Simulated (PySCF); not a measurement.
# C₆H₈FN: a tour of settings, part 2 of 2

PySCF 2.14.0. Atoms count from 0.

### 4 NMR shieldings: WP04/ANO-RCC-VDZP

Job settings and geometry (Å):

```
{"job": {"kind": "nmr", "xc": "WP04", "basis": "ANO-RCC-VDZP", "pop": false}, "charge": 0, "multiplicity": 1}
C     -2.129376     0.661250    -0.596787
C     -0.707222     0.908948    -0.225175
C      0.170683     0.023800     0.228180
C     -0.057315    -1.440087     0.457384
C      1.597092     0.446225     0.541358
F      1.763577     1.813214     0.505590
C      2.495410    -0.178831    -0.418229
N      3.172510    -0.691612    -1.181388
H     -2.378603    -0.394888    -0.614899
H     -2.788838     1.166689     0.109116
H     -2.321846     1.080943    -1.583005
H     -0.391642     1.937982    -0.339498
H     -1.112157    -1.688153     0.415307
H      0.326067    -1.736623     1.433332
H      0.467546    -2.025982    -0.298002
H      1.886515     0.126072     1.555306
```

With the program's defaults for keys left out, this is: GIAO WP04/ANO-RCC-VDZP NMR shielding, non-relativistic, gas phase.

The log of the run:

```text
coarse grid: 13624 points
cycle   1  E = -396.6640294409  dE =  9.400e-01  |g| = 1.002e+00  |ddm| = 5.681e+00
cycle   2  E = -396.0437197134  dE =  6.203e-01  |g| = 1.986e+00  |ddm| = 2.302e+00
cycle   3  E = -396.8337659620  dE = -7.900e-01  |g| = 4.543e-01  |ddm| = 1.766e+00
cycle   4  E = -396.8805048817  dE = -4.674e-02  |g| = 1.125e-01  |ddm| = 4.556e-01
cycle   5  E = -396.8826673469  dE = -2.162e-03  |g| = 4.833e-02  |ddm| = 1.142e-01
cycle   6  E = -396.8831201565  dE = -4.528e-04  |g| = 1.300e-02  |ddm| = 4.531e-02
cycle   7  E = -396.8831569397  dE = -3.678e-05  |g| = 4.558e-03  |ddm| = 1.487e-02
cycle   8  E = -396.8831619098  dE = -4.970e-06  |g| = 1.214e-03  |ddm| = 5.291e-03
final grid: 132824 points
cycle   9  E = -396.8835726022  dE = -7.620e-05  |g| = 8.469e-03  |ddm| = 6.120e-02
cycle  10  E = -396.8835554580  dE =  1.714e-05  |g| = 1.231e-02  |ddm| = 1.679e-02
cycle  11  E = -396.8835878171  dE = -3.236e-05  |g| = 3.896e-03  |ddm| = 1.153e-02
cycle  12  E = -396.8835908879  dE = -3.071e-06  |g| = 8.904e-04  |ddm| = 3.423e-03
cycle  13  E = -396.8835910482  dE = -1.603e-07  |g| = 2.603e-04  |ddm| = 8.847e-04
cycle  14  E = -396.8835910612  dE = -1.297e-08  |g| = 7.243e-05  |ddm| = 2.587e-04
cycle  15  E = -396.8835910621  dE = -9.925e-10  |g| = 3.846e-05  |ddm| = 9.975e-05
cycle  16  E = -396.8835910625  dE = -3.392e-10  |g| = 9.224e-06  |ddm| = 4.246e-05
converged SCF energy = -396.8835910625

GIAO shielding tensors (ppm)
atom      isotropic    diamagn.    paramagn.     s11        s22        s33       span
  0 C      164.831     243.098     -78.267    150.815    167.574    176.105     25.290
  1 C       55.208     253.691    -198.483    -44.181     45.901    163.903    208.083
  2 C       51.344     258.712    -207.368    -45.816     69.286    130.562    176.377
  3 C      166.158     246.318     -80.160    154.569    166.026    177.879     23.310
  4 C       96.151     247.211    -151.060     59.042     85.362    144.049     85.007
  5 F      392.401     472.206     -79.806    345.978    406.669    424.555     78.577
  6 C       73.887     263.888    -190.001    -37.034    -33.256    291.951    328.986
  7 N      -21.339     337.157    -358.496   -185.521   -149.354    270.858    456.379
  8 H       30.093      33.526      -3.433     25.583     31.365     33.330      7.747
  9 H       30.381      29.356       1.025     26.800     27.978     36.365      9.565
 10 H       30.374      29.737       0.637     26.658     28.449     36.014      9.356
 11 H       25.902      34.978      -9.076     23.142     23.853     30.713      7.571
 12 H       29.838      33.935      -4.097     25.032     30.425     34.055      9.023
 13 H       30.932      32.192      -1.261     27.121     29.349     36.325      9.204
 14 H       30.214      33.704      -3.491     26.317     29.039     35.286      8.969
 15 H       26.610      30.048      -3.438     23.902     26.793     29.134      5.232
```

It took 38 s on 1 thread of Arm Neoverse V1, shared host; peak memory 0.71 GiB.

Shifts follow as δ = σ(reference) − σ, with reference shieldings (ppm) from runs at the same level and on the same kind of geometry: 1H TMS 32.08, 13C TMS 179.8, 19F CFCl3 184.3, 15N NH3 256.0. The references are single molecules in the gas phase, so shifts against H2O, NH3, PH3, H3PO4 or CFCl3 are not on the usual liquid scales and can be off by tens of ppm. Atoms listed in one row are averaged.

```csv
atoms,environment,σ (ppm),δ (ppm)
C2,fully substituted alkene carbon,51.3,128.5
C1,alkene CH,55.2,124.6
C6,nitrile carbon,73.9,105.9
C4,allylic sp3 CH bonded to F,96.2,83.7
C0,allylic methyl carbon,164.8,15.0
C3,allylic methyl carbon,166.2,13.6
H11,hydrogen on an alkene CH,25.90,6.18
H15,hydrogen on an allylic sp3 CH bonded to F,26.61,5.47
"H8, H9, H10",hydrogen on an allylic methyl carbon,30.28,1.80
"H12, H13, H14",hydrogen on an allylic methyl carbon,30.33,1.75
F5,fluorine on an sp3 carbon,392.4,-208.1
N7,nitrile nitrogen,-21.3,277.4
```

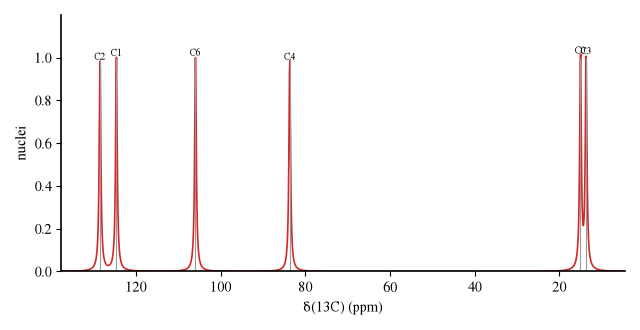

13C lines at the computed shifts, without couplings. Lines are broadened to a width of 0.46 ppm (Lorentzian).

### 5 TDDFT and polarisability: BLYP/pcSseg-0

Same as in step 4 but for these lines:

```diff
@@ -1,2 +1,2 @@
-{"job": {"kind": "nmr", "xc": "WP04", "basis": "ANO-RCC-VDZP", "pop": false}, "charge": 0, "multiplicity": 1}
+{"job": {"kind": "uv", "xc": "BLYP", "basis": "pcSseg-0", "nstates": 12, "ntriplets": 2, "tda": false, "scf": {"conv": 1e-07}, "grid": 1}, "charge": 0, "multiplicity": 1}
 C     -2.129376     0.661250    -0.596787
```

With the program's defaults for keys left out, this is: TDDFT BLYP/pcSseg-0, vertical, gas phase, core orbitals frozen in the response.

The log of the run:

```text
final grid: 61280 points
cycle   1  E = -386.9079117400  dE =  7.878e-01  |g| = 7.061e-01  |ddm| = 4.309e+00
cycle   2  E = -386.4383458661  dE =  4.696e-01  |g| = 1.638e+00  |ddm| = 3.531e+00
cycle   3  E = -386.9787353910  dE = -5.404e-01  |g| = 4.311e-01  |ddm| = 2.477e+00
cycle   4  E = -387.0195880419  dE = -4.085e-02  |g| = 7.581e-02  |ddm| = 4.392e-01
cycle   5  E = -387.0203931399  dE = -8.051e-04  |g| = 4.390e-02  |ddm| = 1.331e-01
cycle   6  E = -387.0207784532  dE = -3.853e-04  |g| = 1.240e-02  |ddm| = 6.160e-02
cycle   7  E = -387.0208144271  dE = -3.597e-05  |g| = 4.352e-03  |ddm| = 1.708e-02
cycle   8  E = -387.0208191969  dE = -4.770e-06  |g| = 8.731e-04  |ddm| = 6.355e-03
cycle   9  E = -387.0208193777  dE = -1.809e-07  |g| = 1.437e-04  |ddm| = 1.398e-03
cycle  10  E = -387.0208193827  dE = -4.994e-09  |g| = 3.216e-05  |ddm| = 2.314e-04
converged SCF energy = -387.0208193827

Static polarisability (au): isotropic 62.026, principal 49.736 54.248 82.093

Singlet excitations
state   eV       nm        f      main configurations
  1   5.3648    231.1   0.00808   H->L 0.70, H->L+1 0.29
  2   6.2356    198.8   0.09442   H->L+2 0.46, H->L+1 0.41, H->L 0.12
  3   6.8991    179.7   0.00050   H-1->L 0.99
  4   7.3094    169.6   0.02360   H-2->L 0.78, H-2->L+1 0.09
  5   7.4046    167.4   0.00751   H-1->L+1 0.89
  6   7.4465    166.5   0.04567   H->L+3 0.89
  7   7.5449    164.3   0.26674   H->L+2 0.33, H->L+1 0.18, H->L 0.10
  8   7.6407    162.3   0.07280   H-3->L 0.46, H-2->L+1 0.18, H-4->L 0.11
  9   7.7815    159.3   0.00467   H-2->L+1 0.48, H-3->L 0.18, H-5->L 0.15
 10   7.8422    158.1   0.00383   H-4->L 0.45, H-4->L+1 0.30
 11   7.9433    156.1   0.00815   H-5->L 0.53, H->L+4 0.12, H-6->L 0.12
 12   7.9606    155.7   0.00030   H->L+4 0.61, H-6->L 0.20, H-3->L+1 0.10

Triplet excitations (Tamm-Dancoff, eV): 4.4939 5.3779
```

Wall time 13 s (1 thread of Arm Neoverse V1, shared host).

Frontier orbitals and where they lie:

```csv
orbital,eV,atoms
HOMO−3,-8.64,"N7 16 %, C1 15 %, C6 12 %"
HOMO−2,-8.21,"N7 50 %, F5 30 %, C6 10 %"
HOMO−1,-7.92,"F5 31 %, N7 20 %, C2 12 %"
HOMO,-6.29,"C2 39 %, C1 39 %"
LUMO,-1.11,"N7 27 %, C6 20 %, C1 17 %"
LUMO+1,-0.68,"N7 22 %, C1 20 %, C6 18 %"
LUMO+2,0.25,"C6 32 %, N7 30 %, C2 16 %"
```

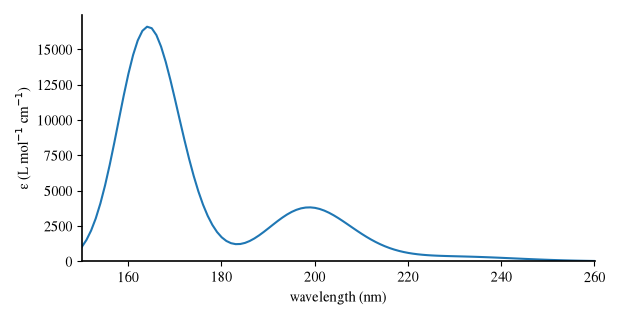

Absorption spectrum: each of the 12 states is a Gaussian band of 0.4 eV half-width at 1/e. Beyond the last state computed it falls off for lack of states.

Ground-state properties from the same run:

```csv
property,computed
dipole moment (D),3.66
polarisability (Å³),9.19
HOMO–LUMO gap (eV),5.18
−ε(HOMO) (eV),6.29
```

### 6 Shielding tensors: PBE0/pcSseg-0

Same as in step 5 but for these lines:

```diff
@@ -1,2 +1,2 @@
-{"job": {"kind": "uv", "xc": "BLYP", "basis": "pcSseg-0", "nstates": 12, "ntriplets": 2, "tda": false, "scf": {"conv": 1e-07}, "grid": 1}, "charge": 0, "multiplicity": 1}
+{"job": {"kind": "nmr", "xc": "PBE0", "basis": "pcSseg-0", "pop": false, "scf": {"aux": "def2-qzvpp-jkfit"}, "grid": 4}, "charge": 0, "multiplicity": 1}
 C     -2.129376     0.661250    -0.596787
```

Level: GIAO PBE0/pcSseg-0 NMR shielding, non-relativistic, gas phase.

The log of the run:

```text
final grid: 354024 points
cycle   1  E = -386.5929486247  dE =  9.922e-01  |g| = 6.135e-01  |ddm| = 4.279e+00
cycle   2  E = -386.3806381107  dE =  2.123e-01  |g| = 1.199e+00  |ddm| = 2.672e+00
cycle   3  E = -386.6719274540  dE = -2.913e-01  |g| = 1.882e-01  |ddm| = 1.599e+00
cycle   4  E = -386.6788901385  dE = -6.963e-03  |g| = 5.042e-02  |ddm| = 2.118e-01
cycle   5  E = -386.6793355130  dE = -4.454e-04  |g| = 1.791e-02  |ddm| = 6.625e-02
cycle   6  E = -386.6794055143  dE = -7.000e-05  |g| = 3.020e-03  |ddm| = 2.447e-02
cycle   7  E = -386.6794075599  dE = -2.046e-06  |g| = 1.297e-03  |ddm| = 5.038e-03
cycle   8  E = -386.6794079686  dE = -4.087e-07  |g| = 1.905e-04  |ddm| = 1.663e-03
cycle   9  E = -386.6794079772  dE = -8.593e-09  |g| = 3.885e-05  |ddm| = 3.454e-04
cycle  10  E = -386.6794079775  dE = -3.538e-10  |g| = 9.547e-06  |ddm| = 6.862e-05
converged SCF energy = -386.6794079775

GIAO shielding tensors (ppm)
atom      isotropic    diamagn.    paramagn.     s11        s22        s33       span
  0 C      177.413     246.470     -69.057    159.082    180.888    192.269     33.186
  1 C       60.617     258.093    -197.477    -49.265     50.531    180.584    229.849
  2 C       61.080     262.373    -201.294    -46.756     83.621    146.375    193.131
  3 C      178.909     245.652     -66.743    163.110    179.107    194.508     31.398
  4 C      105.047     237.431    -132.384     72.511     92.155    150.474     77.963
  5 F      424.222     463.572     -39.350    395.600    419.220    457.844     62.245
  6 C       64.903     285.967    -221.064    -53.080    -49.461    297.251    350.331
  7 N      -53.786     319.649    -373.435   -236.654   -193.838    269.133    505.787
  8 H       31.092      29.984       1.108     25.966     32.212     35.099      9.133
  9 H       31.354      28.521       2.834     27.025     28.754     38.284     11.258
 10 H       31.301      28.816       2.485     26.939     29.157     37.808     10.869
 11 H       27.104      31.988      -4.883     23.543     26.101     31.668      8.125
 12 H       30.779      30.504       0.275     25.183     31.368     35.785     10.602
 13 H       31.894      30.086       1.808     27.585     30.004     38.091     10.506
 14 H       31.192      30.182       1.010     26.574     29.865     37.138     10.563
 15 H       27.456      28.159      -0.703     24.363     27.519     30.485      6.123
```

Run time: 20 s. Hardware: 1 thread of Arm Neoverse V1, shared host; peak memory 0.57 GiB.

In short: δ C1 135.2, C2 134.7, C6 130.9, C4 90.8, H11 6.19, H15 5.84 ppm.

### 7 Comparing the runs: NMR shifts

Shifts (ppm) of some atoms, chosen among heavy atoms and hydrogens apart, means over like atoms, with basis size and wall time:

```csv
run,C1,C6,C4,H15,H12,F5,N7,functions,time
WP04/ANO-RCC-VDZP,124.6,105.9,83.7,5.47,1.75,-208.1,277.4,152,38 s
PBE0/pcSseg-0,135.2,130.9,90.8,5.84,2.00,-252.5,322.9,88,20 s
```

### 8 Results

The summary covers parts 1 to 2.

| quantity | value |
| --- | --- |
| largest coupling of the table (mPW1PW91/STO-3G) | 1J(C,F) C4–F5, -230.1 Hz |
| 13C shifts against TMS (WP04/ANO-RCC-VDZP) | 128.5, 124.6, 105.9, 83.7, 15.0, 13.6 ppm |
| 1H shifts against TMS (WP04/ANO-RCC-VDZP, means over atoms taken as alike) | 6.18, 5.47, 1.80, 1.75 ppm |
| 19F shifts against CFCl3 (WP04/ANO-RCC-VDZP) | -208.1 ppm |
| 15N shifts against NH3 (WP04/ANO-RCC-VDZP) | 277.4 ppm |
| lowest singlet (BLYP/pcSseg-0) | 5.36 eV (231 nm), f = 0.008 |
| brightest single state of those computed | state 7, 7.54 eV, f = 0.267 |
| lowest triplet | 4.49 eV |
| range of the shift of N7 | 277.4 to 322.9 ppm |
| property runs in this session | 5, of which 0 failed and 2 gave unsound results |

Single values in the summary come from the first run of each kind that ended normally (mPW1PW91/STO-3G; WP04/ANO-RCC-VDZP; BLYP/pcSseg-0), which need not be the best level. A minimal basis gives no usable values, so read them as a test of settings alone. In the run at mPW1PW91/STO-3G, the largest coupling of the table is C4–F5, -230.1 Hz, of which the Fermi-contact term gives -224.9 Hz. Couplings across rotatable bonds belong to this one conformer; where others are populated, the observed values are averages. At WP04/ANO-RCC-VDZP: Shielding is most anisotropic at N7 (span 456 ppm, paramagnetic term -358 ppm). The lowest singlet, at 5.36 eV, is HOMO→LUMO 0.70, HOMO→LUMO+1 0.29 and is weak; of the 12 states computed, the strongest absorption comes from state 7 at 7.54 eV. The lowest triplet lies 0.87 eV below the lowest singlet (triplets in Tamm-Dancoff, singlets in full TDDFT). States above −ε(HOMO) lie where TDDFT describes them poorly and they hang on the basis; the brightest is among them. The basis of BLYP/pcSseg-0 has no diffuse functions, so Rydberg states are missing and the high states are unreliable. Across the 2 runs the shift of N7 moves most, between 277.4 (WP04/ANO-RCC-VDZP) and 322.9 ppm (PBE0/pcSseg-0). Couplings from bases without tight functions are rough.
